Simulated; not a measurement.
# Dielectric response of AlAs (110) films, part 4 of 7

How well do thin zincblende AlAs (110) films screen a perpendicular field?

Plane-wave DFT, PBE, built-in PAW (the session's first sound run).

So far. Step 17 (Single point, 16 atoms, units 8, field 0.05 V/Å): The dipole is 0.0967 e·Å, and the gap on the mesh 0.904 eV. Step 18 (Atoms held, 16 atoms, units 8, field -0.05 V/Å): The dipole is -0.0967 e·Å, and the gap on the mesh 0.904 eV.

### Step 19. Response with the atoms held, 16 atoms, units 8

This step: plane-wave DFT, PBE, built-in PAW; response to a field along the normal, atoms held.

Local field over the applied field, running mean. From the potentials at -0.05 and 0.05 V/Å; running mean over 2.001 Å, taken twice. Local field over applied field against z:

| z (Å) | local field over applied field |
| --- | --- |
| 4 | 0.998 |
| 5 | 0.986 |
| 6 | 0.918 |
| 7 | 0.708 |
| 8 | 0.391 |
| 9 | 0.152 |
| 10 | 0.0821 |
| 11 | 0.0934 |
| 12 | 0.0983 |
| 13 | 0.0966 |
| 14 | 0.0997 |
| 15 | 0.103 |
| 16 | 0.103 |
| 17 | 0.103 |
| 18 | 0.0997 |
| 19 | 0.0966 |
| 20 | 0.0983 |
| 21 | 0.0935 |
| 22 | 0.0820 |
| 23 | 0.151 |
| 24 | 0.389 |
| 25 | 0.706 |
| 26 | 0.917 |
| 27 | 0.986 |

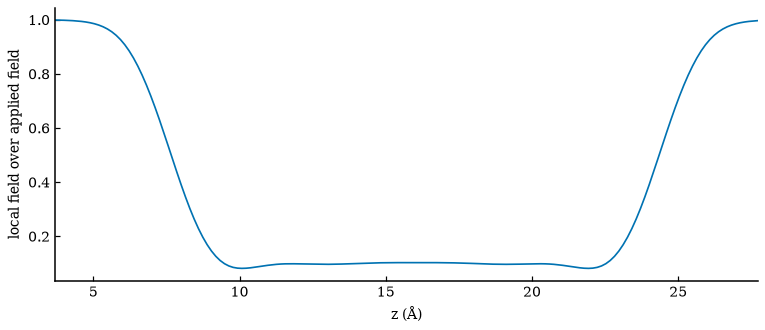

Local field over applied field, plotted against z.

The induced dipole is that of a conductor 15.45 Å thick.

### Step 20. Field on, atoms free, 16 atoms, units 8, field 0.05 V/Å

This step: plane-wave DFT, PBE, built-in PAW.

The same pair of relaxations in the field for this thickness.

The input, input.yaml:

```yaml
crystal:
  lattice:
    - [4.00222438, 0.0, 0.0]
    - [0.0, 5.66, 0.0]
    - [0.0, 0.0, 32.0077853353]
  atoms:
    - { symbol: Al, position: [0.5, 0.5629858433, 0.2922835151] }
    - { symbol: As, position: [0.0, 0.7696663677, 0.2691870652] }
    - { symbol: Al, position: [0.0, -0.019700475, 0.3372574378] }
    - { symbol: As, position: [0.5, 0.2349779176, 0.3416364868] }
    - { symbol: Al, position: [0.5, 0.4861571897, 0.4054246843] }
    - { symbol: As, position: [0.0, 0.7415058763, 0.4031573142] }
    - { symbol: Al, position: [0.0, -0.0142863584, 0.4672938533] }
    - { symbol: As, position: [0.5, 0.2386935989, 0.46887673] }
    - { symbol: Al, position: [0.5, 0.4857136461, 0.5327061503] }
    - { symbol: As, position: [0.0, 0.7386936004, 0.5311232666] }
    - { symbol: Al, position: [0.0, -0.0138428058, 0.5945753186] }
    - { symbol: As, position: [0.5, 0.2415058796, 0.5968426812] }
    - { symbol: Al, position: [0.5, 0.4802995386, 0.6627425655] }
    - { symbol: As, position: [0.0, 0.734977928, 0.6583635097] }
    - { symbol: Al, position: [0.0, 0.0629858615, 0.7077164861] }
    - { symbol: As, position: [0.5, 0.2696663914, 0.7308129354] }
kpoints:
  mp_grid: { grid: [8, 6, 1] }
hamiltonian:
  xc: pbe
scf:
  occupations: { method: fixed }
  convergence: { dr2_threshold: 1.0e-10 }
efield:
  axis: 3
  dipole_correction: true
  ramp_position: 0.97
  ramp_width: 0.06
  amplitude: 0.05
relax:
  f_tol: 0.0006
  max_steps: 70
output:
  write_potential: true
  write_density: true
  volumetric_format: npy
```

Command:

```console
$ dft run input.yaml --threads 16 --pin off --max-ram 32768MiB --backend cpu --events-out ev --progress --plain --runs-dir out
```

Numbers of over 12 decimals in the logs are rounded to 6 here.

Output:

```text
[...]
Crystal: 16 atoms, lattice volume = 725.059 Å³
Basis set: ecut = 420 eV, 14253 PW (Γ), exchange–correlation on 54×80×432 points (8 copies of the dense FFT grid, shifted against one another)
Bands: 88, of which v1, the nominal top of the filled ones, is band 72 counted from 1 (71 counted from 0)
Symmetry: 2 space group operations
k-points: 20 of 48 (time reversal used)
[...]
- { symbol: Al, position: [0.5, 0.485713, 0.532713] }
    - { symbol: As, position: [0.0, 0.738683, 0.531107] }
    - { symbol: Al, position: [0.0, -0.013812, 0.594589] }
    - { symbol: As, position: [0.5, 0.241529, 0.596817] }
    - { symbol: Al, position: [0.5, 0.480329, 0.662754] }
    - { symbol: As, position: [0.0, 0.735035, 0.658351] }
    - { symbol: Al, position: [0.0, 0.063059, 0.707736] }
    - { symbol: As, position: [0.5, 0.269792, 0.730800] }
[key lines of the parts left out:]
SCF converged after 8 iterations
Free energy (F): -43154.871809 eV
Fermi energy:    0.627321 eV
Dipole field:    D = 0.024561 V/Å  (p = 0.098414 e·Å, saw-weighted, corrected)
```

Run time: 26 s. Hardware: 16 threads of Arm Neoverse V2, shared host; peak memory 4.7 GiB.

Hardly anything moved in the relaxation; the energy changed by under 0.2 meV an atom.

The relaxation took 3 steps and lowered the energy by 4.3e-5 eV; the largest force on the free atoms ends at 1.5e-4 eV/Å.

The dipole is 0.0984 e·Å, and the gap on the mesh 0.909 eV.

### Step 21. Field on, atoms free, 16 atoms, units 8, field -0.05 V/Å

The opposite sign, again from the field-free geometry; the difference of the two cancels what relaxes without a field.

Edit input.yaml of step 20 so:

```diff
@@ -34,3 +34,3 @@
   ramp_width: 0.06
-  amplitude: 0.05
+  amplitude: -0.05
 relax:
```

Output:

```text
[...]
Crystal: 16 atoms, lattice volume = 725.059 Å³
Basis set: ecut = 420 eV, 14253 PW (Γ), exchange–correlation on 54×80×432 points (8 copies of the dense FFT grid, shifted against one another)
Bands: 88, of which v1, the nominal top of the filled ones, is band 72 counted from 1 (71 counted from 0)
Symmetry: 2 space group operations
k-points: 20 of 48 (time reversal used)
[...]
- { symbol: Al, position: [0.5, 0.485692, 0.532689] }
    - { symbol: As, position: [0.0, 0.738666, 0.531142] }
    - { symbol: Al, position: [0.0, -0.013869, 0.594560] }
    - { symbol: As, position: [0.5, 0.241476, 0.596863] }
    - { symbol: Al, position: [0.5, 0.480310, 0.662729] }
    - { symbol: As, position: [0.0, 0.734932, 0.658374] }
    - { symbol: Al, position: [0.0, 0.062921, 0.707688] }
    - { symbol: As, position: [0.5, 0.269544, 0.730820] }
[key lines of the parts left out:]
SCF converged after 8 iterations
Free energy (F): -43154.871809 eV
Fermi energy:    0.627321 eV
Dipole field:    D = -0.024561 V/Å  (p = -0.098414 e·Å, saw-weighted, corrected)
```

It took 26 s on 16 threads; peak memory 4.7 GiB.

Hardly anything moved in the relaxation; the energy changed by under 0.2 meV an atom.

The relaxation took 3 steps and lowered the energy by 4.3e-5 eV; the largest force on the free atoms ends at 1.5e-4 eV/Å.

The dipole is -0.0984 e·Å, and the gap on the mesh 0.909 eV.

### Step 22. Response with the atoms relaxed, 16 atoms, units 8

This step: plane-wave DFT, PBE, built-in PAW; response to a field along the normal, atoms relaxed.

Local field over the applied field, running mean. From the potentials at -0.05 and 0.05 V/Å; running mean over 2.001 Å, taken twice. Local field over applied field against z:

| z (Å) | local field over applied field |
| --- | --- |
| 5.0 | 0.986 |
| 7.5 | 0.565 |
| 10.0 | 0.0366 |
| 12.5 | 0.0896 |
| 15.0 | 0.0837 |
| 17.5 | 0.0806 |
| 20.0 | 0.0975 |
| 22.5 | 0.0560 |
| 25.0 | 0.715 |
| 27.5 | 0.995 |

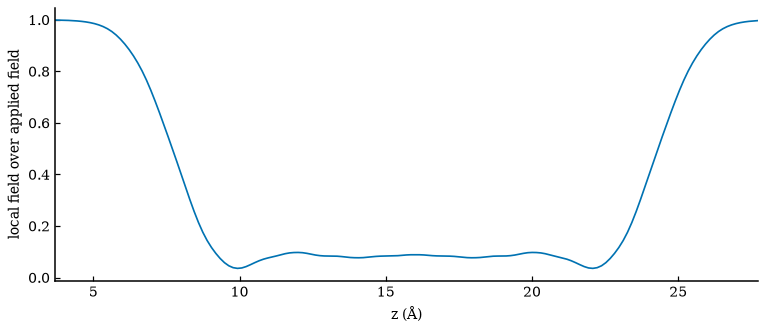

Local field over applied field against z.

The induced dipole is that of a conductor 15.72 Å thick.

### Step 23. Relaxing the film, 18 atoms, units 9

This step: plane-wave DFT, PBE, built-in PAW.

System of this step: AlAs (110), 9 units. The cell holds 18 atoms: 9 Al and 9 As. Its edges and angles: a = 4.002 Å, b = 5.660 Å, c = 34.009 Å, α = 90.0°, β = 90.0°, γ = 90.0°. It derives from AlAs (zincblende AlAs). Vacuum lies along c.

The next thickness, treated alike, so that differences show the interior and the faces cancel.

The input, input.yaml:

```yaml
crystal:
  lattice:
    - [4.00222438, 0.0, 0.0]
    - [0.0, 5.66, 0.0]
    - [0.0, 0.0, 34.0088975261]
  atoms:
    - { symbol: Al, position: [0.5, 0.5, 0.2646366291] }
    - { symbol: As, position: [0.0, 0.75, 0.2646366291] }
    - { symbol: Al, position: [0.0, 0.0, 0.3234774718] }
    - { symbol: As, position: [0.5, 0.25, 0.3234774718] }
    - { symbol: Al, position: [0.5, 0.5, 0.3823183145] }
    - { symbol: As, position: [0.0, 0.75, 0.3823183145] }
    - { symbol: Al, position: [0.0, 0.0, 0.4411591573] }
    - { symbol: As, position: [0.5, 0.25, 0.4411591573] }
    - { symbol: Al, position: [0.5, 0.5, 0.5] }
    - { symbol: As, position: [0.0, 0.75, 0.5] }
    - { symbol: Al, position: [0.0, 0.0, 0.5588408427] }
    - { symbol: As, position: [0.5, 0.25, 0.5588408427] }
    - { symbol: Al, position: [0.5, 0.5, 0.6176816855] }
    - { symbol: As, position: [0.0, 0.75, 0.6176816855] }
    - { symbol: Al, position: [0.0, 0.0, 0.6765225282] }
    - { symbol: As, position: [0.5, 0.25, 0.6765225282] }
    - { symbol: Al, position: [0.5, 0.5, 0.7353633709] }
    - { symbol: As, position: [0.0, 0.75, 0.7353633709] }
kpoints:
  mp_grid: { grid: [8, 6, 1] }
hamiltonian:
  xc: pbe
scf:
  occupations: { method: fixed }
  convergence: { dr2_threshold: 1.0e-09 }
efield:
  axis: 3
  dipole_correction: true
  ramp_position: 0.97
  ramp_width: 0.06
relax:
  f_tol: 0.003
  max_steps: 100
output:
  write_potential: true
  write_density: true
  volumetric_format: npy
```

Output:

```text
[...]
Crystal: 18 atoms, lattice volume = 770.390 Å³
Basis set: ecut = 420 eV, 15155 PW (Γ), exchange–correlation on 54×80×480 points (8 copies of the dense FFT grid, shifted against one another)
Bands: 99, of which v1, the nominal top of the filled ones, is band 81 counted from 1 (80 counted from 0)
Symmetry: 2 space group operations
[...]
- { symbol: As, position: [0.500000, 0.239630, 0.559652] }
    - { symbol: Al, position: [0.500000, 0.487578, 0.619229] }
    - { symbol: As, position: [0.0, 0.742996, 0.620945] }
    - { symbol: Al, position: [0.0, -0.018448, 0.683029] }
    - { symbol: As, position: [0.500000, 0.236262, 0.679186] }
    - { symbol: Al, position: [0.500000, 0.564304, 0.725574] }
    - { symbol: As, position: [0.0, 0.771386, 0.747153] }
[key lines of the parts left out:]
SCF converged after 7 iterations
Free energy (F): -48549.476479 eV
Fermi energy:    0.969870 eV
Dipole field:    D = -0.000001 V/Å  (p = -0.000004 e·Å, saw-weighted, corrected)
Work function:   Φ+ = 5.2129 eV   Φ− = 5.2129 eV
```

Elapsed: 70 s, on 16 threads; peak memory 5.5 GiB; 18 min of CPU time.

The steps of the relaxation:

| step | energy less that of the first step (eV) | largest force component (eV/Å) |
| --- | --- | --- |
| 1 | 0.0000 | 1.3830 |
| 2 | -0.9610 | 0.8182 |
| 3 | -1.3946 | 0.2793 |
| 4 | -1.4819 | 0.0938 |
| 5 | -1.4836 | 0.0844 |
| 6 | -1.4855 | 0.0057 |
| 7 | -1.4856 | 0.0006 |

The run keeps the 2 symmetry operations that it works with, so distortions that break them were not tested.

The atoms that moved most (Å):

| atom | dx | dy | dz | length |
| --- | --- | --- | --- | --- |
| Al17 | 0.000 | 0.364 | -0.333 | 0.493 |
| Al1 | 0.000 | 0.364 | 0.333 | 0.493 |
| As18 | 0.000 | 0.121 | 0.401 | 0.419 |
| As2 | 0.000 | 0.121 | -0.401 | 0.419 |
| Al3 | 0.000 | -0.104 | -0.221 | 0.245 |
| Al15 | 0.000 | -0.104 | 0.221 | 0.245 |
| As4 | 0.000 | -0.078 | -0.091 | 0.119 |
| As16 | 0.000 | -0.078 | 0.091 | 0.119 |

The relaxed structure:

```cif
data_structure
_symmetry_space_group_name_H-M 'P 1'
_symmetry_Int_Tables_number 1
_cell_length_a 4.0022
_cell_length_b 5.6600
_cell_length_c 34.0089
_cell_angle_alpha 90.000
_cell_angle_beta 90.000
_cell_angle_gamma 90.000
_cell_volume 770.39
loop_
_atom_site_label
_atom_site_type_symbol
_atom_site_fract_x
_atom_site_fract_y
_atom_site_fract_z
_atom_site_occupancy
Al1 Al 0.50000 0.56430 0.27443 1
As2 As 0.00000 0.77139 0.25285 1
Al3 Al 0.00000 0.98155 0.31697 1
As4 As 0.50000 0.23626 0.32081 1
Al5 Al 0.50000 0.48758 0.38077 1
As6 As 0.00000 0.74300 0.37906 1
Al7 Al 0.00000 0.98659 0.43961 1
As8 As 0.50000 0.23963 0.44035 1
Al9 Al 0.50000 0.48828 0.50000 1
As10 As 0.00000 0.74113 0.50000 1
Al11 Al 0.00000 0.98659 0.56039 1
As12 As 0.50000 0.23963 0.55965 1
Al13 Al 0.50000 0.48758 0.61923 1
As14 As 0.00000 0.74300 0.62094 1
Al15 Al 0.00000 0.98155 0.68303 1
As16 As 0.50000 0.23626 0.67919 1
Al17 Al 0.50000 0.56430 0.72557 1
As18 As 0.00000 0.77139 0.74715 1
```

The relaxation took 7 steps and lowered the energy by 1.5 eV; the largest force on the free atoms ends at 5.9e-4 eV/Å.

The gap is 0.88 eV, with the valence edge 5.21 eV and the conduction edge 4.33 eV under the upper vacuum level.

### Step 24. The relaxed film, single point, 18 atoms, units 9

The next thickness, treated alike, so that differences show the interior and the faces cancel.

The input, input.yaml:

```yaml
crystal:
  lattice:
    - [4.00222438, 0.0, 0.0]
    - [0.0, 5.66, 0.0]
    - [0.0, 0.0, 34.0088975261]
  atoms:
    - { symbol: Al, position: [0.5, 0.5643039961, 0.274425843] }
    - { symbol: As, position: [0.0, 0.7713858945, 0.2528472723] }
    - { symbol: Al, position: [0.0, -0.0184484274, 0.3169705003] }
    - { symbol: As, position: [0.5, 0.2362621434, 0.3208140957] }
    - { symbol: Al, position: [0.5, 0.4875784772, 0.380771185] }
    - { symbol: As, position: [0.0, 0.7429963617, 0.3790553775] }
    - { symbol: Al, position: [0.0, -0.0134148201, 0.4396072787] }
    - { symbol: As, position: [0.5, 0.2396296605, 0.4403480356] }
    - { symbol: Al, position: [0.5, 0.4882821382, 0.4999999987] }
    - { symbol: As, position: [0.0, 0.7411311217, 0.5000000009] }
    - { symbol: Al, position: [0.0, -0.0134148131, 0.56039272] }
    - { symbol: As, position: [0.5, 0.2396296694, 0.5596519652] }
    - { symbol: Al, position: [0.5, 0.4875784963, 0.6192288123] }
    - { symbol: As, position: [0.0, 0.7429963823, 0.6209446255] }
    - { symbol: Al, position: [0.0, -0.0184484001, 0.6830295] }
    - { symbol: As, position: [0.5, 0.2362621745, 0.6791859049] }
    - { symbol: Al, position: [0.5, 0.5643040234, 0.7255741561] }
    - { symbol: As, position: [0.0, 0.7713859217, 0.7471527283] }
kpoints:
  mp_grid: { grid: [8, 6, 1] }
hamiltonian:
  xc: pbe
scf:
  occupations: { method: fixed }
  convergence: { dr2_threshold: 1.0e-09 }
efield:
  axis: 3
  dipole_correction: true
  ramp_position: 0.97
  ramp_width: 0.06
output:
  eigenvalues: true
  write_potential: true
  write_density: true
  volumetric_format: npy
```

Output:

```text
[...]
Crystal: 18 atoms, lattice volume = 770.390 Å³
Basis set: ecut = 420 eV, 15155 PW (Γ)
Bands: 99, of which v1, the nominal top of the filled ones, is band 81 counted from 1 (80 counted from 0)
Symmetry: 2 space group operations
k-points: 20 of 48 (time reversal used)
[...]
k-point 0: bands = [... 77 lower, 0.7207, 0.7712, 0.8994, 0.9699, 2.4678, 2.7575, 2.7777, 3.2279, ... 14 higher]
  k-point 1: bands = [... 77 lower, 0.6137, 0.6737, 0.7259, 0.7505, 2.5925, 2.8726, 3.1803, 3.3376, ... 14 higher]
  k-point 2: bands = [... 77 lower, 0.3388, 0.3490, 0.4422, 0.4909, 2.8706, 3.0960, 3.3060, 3.3538, ... 14 higher]
  k-point 19: bands = [... 77 lower, -0.0905, 0.0032, 0.3420, 0.3797, 2.6067, 2.9092, 3.2909, 3.9270, ... 14 higher]
[key lines of the parts left out:]
SCF converged after 11 iterations
Free energy (F): -48549.476649 eV
Fermi energy:    0.969882 eV
Dipole field:    D = -0.000004 V/Å  (p = -0.000017 e·Å, saw-weighted, corrected)
Work function:   Φ+ = 5.2129 eV   Φ− = 5.2128 eV
```

The job ended after 17 s (16 threads; peak memory 5.5 GiB).

The gap is 0.88 eV, with the valence edge 5.21 eV and the conduction edge 4.33 eV under the upper vacuum level.

### Step 25. Atoms held, 18 atoms, units 9, field 0.05 V/Å

Edit input.yaml of step 24 so:

```diff
@@ -30,3 +30,3 @@
   occupations: { method: fixed }
-  convergence: { dr2_threshold: 1.0e-09 }
+  convergence: { dr2_threshold: 1.0e-10 }
 efield:
@@ -36,4 +36,4 @@
   ramp_width: 0.06
+  amplitude: 0.05
 output:
-  eigenvalues: true
   write_potential: true
```

Output:

```text
[...]
Crystal: 18 atoms, lattice volume = 770.390 Å³
Basis set: ecut = 420 eV, 15155 PW (Γ)
Bands: 99, of which v1, the nominal top of the filled ones, is band 81 counted from 1 (80 counted from 0)
Symmetry: 2 space group operations
k-points: 20 of 48 (time reversal used)
[...]
k-point 0: bands = [... 77 lower, 0.7202, 0.7726, 0.8961, 0.9749, 2.4656, 2.7523, 2.7817, 3.2270, ... 14 higher]
  k-point 1: bands = [... 77 lower, 0.6127, 0.6763, 0.7166, 0.7625, 2.5901, 2.8734, 3.1752, 3.3373, ... 14 higher]
  k-point 2: bands = [... 77 lower, 0.3201, 0.3735, 0.4311, 0.5028, 2.8667, 3.0990, 3.2992, 3.3548, ... 14 higher]
  k-point 19: bands = [... 77 lower, -0.0901, 0.0059, 0.3263, 0.3966, 2.6030, 2.9124, 3.2903, 3.9255, ... 14 higher]
[key lines of the parts left out:]
SCF converged after 14 iterations
Free energy (F): -48549.479352 eV
Fermi energy:    0.974940 eV
Dipole field:    D = 0.025398 V/Å  (p = 0.108129 e·Å, saw-weighted, corrected)
```

It took 18 s on 16 threads; peak memory 5.5 GiB.

The dipole is 0.108 e·Å, and the gap on the mesh 0.867 eV.

### Step 26. Atoms held, 18 atoms, units 9, field -0.05 V/Å

Edit input.yaml of step 25 so:

```diff
@@ -36,3 +36,3 @@
   ramp_width: 0.06
-  amplitude: 0.05
+  amplitude: -0.05
 output:
```

Output:

```text
[...]
Crystal: 18 atoms, lattice volume = 770.390 Å³
Basis set: ecut = 420 eV, 15155 PW (Γ)
Bands: 99, of which v1, the nominal top of the filled ones, is band 81 counted from 1 (80 counted from 0)
Symmetry: 2 space group operations
k-points: 20 of 48 (time reversal used)
[...]
k-point 0: bands = [... 77 lower, 0.7202, 0.7726, 0.8961, 0.9749, 2.4656, 2.7523, 2.7817, 3.2270, ... 14 higher]
  k-point 1: bands = [... 77 lower, 0.6127, 0.6763, 0.7166, 0.7625, 2.5901, 2.8734, 3.1752, 3.3373, ... 14 higher]
  k-point 2: bands = [... 77 lower, 0.3201, 0.3735, 0.4311, 0.5028, 2.8667, 3.0990, 3.2992, 3.3548, ... 14 higher]
  k-point 19: bands = [... 77 lower, -0.0901, 0.0059, 0.3263, 0.3966, 2.6030, 2.9124, 3.2903, 3.9255, ... 14 higher]
[key lines of the parts left out:]
SCF converged after 14 iterations
Free energy (F): -48549.479352 eV
Fermi energy:    0.974941 eV
Dipole field:    D = -0.025397 V/Å  (p = -0.108126 e·Å, saw-weighted, corrected)
```

The job ended after 19 s (16 threads; peak memory 5.5 GiB; 4.9 min of CPU time).

The dipole is -0.108 e·Å, and the gap on the mesh 0.867 eV.

### Step 27. Response with the atoms held, 18 atoms, units 9

This step: plane-wave DFT, PBE, built-in PAW; response to a field along the normal, atoms held.

Local field over the applied field, running mean. From the potentials at -0.05 and 0.05 V/Å; running mean over 2.001 Å, taken twice. Table of local field over applied field by z:

| z (Å) | local field over applied field |
| --- | --- |
| 4 | 0.998 |
| 6 | 0.915 |
| 8 | 0.386 |
| 10 | 0.0819 |
| 12 | 0.0987 |
| 14 | 0.1000 |
| 16 | 0.104 |
| 18 | 0.104 |
| 20 | 0.100 |
| 22 | 0.0987 |
| 24 | 0.0819 |
| 26 | 0.383 |
| 28 | 0.914 |

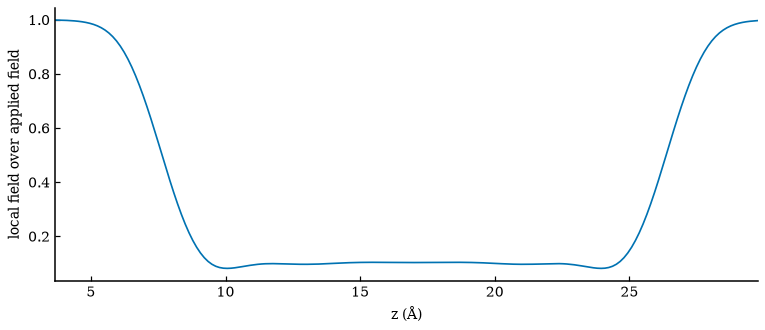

Local field over applied field against z.

The induced dipole is that of a conductor 17.27 Å thick.

(Continued in part 5 of 7.)

[Logs are printed without paths, hosts, clocks, repeated set-up lines and the standing remarks that a program may print on its own settings, such as how far it seeks lower states.]

[Hosts, paths, dates, database ids (printed as entryN), source tags and the programs' standing remarks are cut or masked in the printed files.]

[Maps of the electrostatic potential energy from the program leave out the sawtooth potential of an applied field or a dipole correction, so their vacuum need not be flat; planar profiles and work functions include it.]
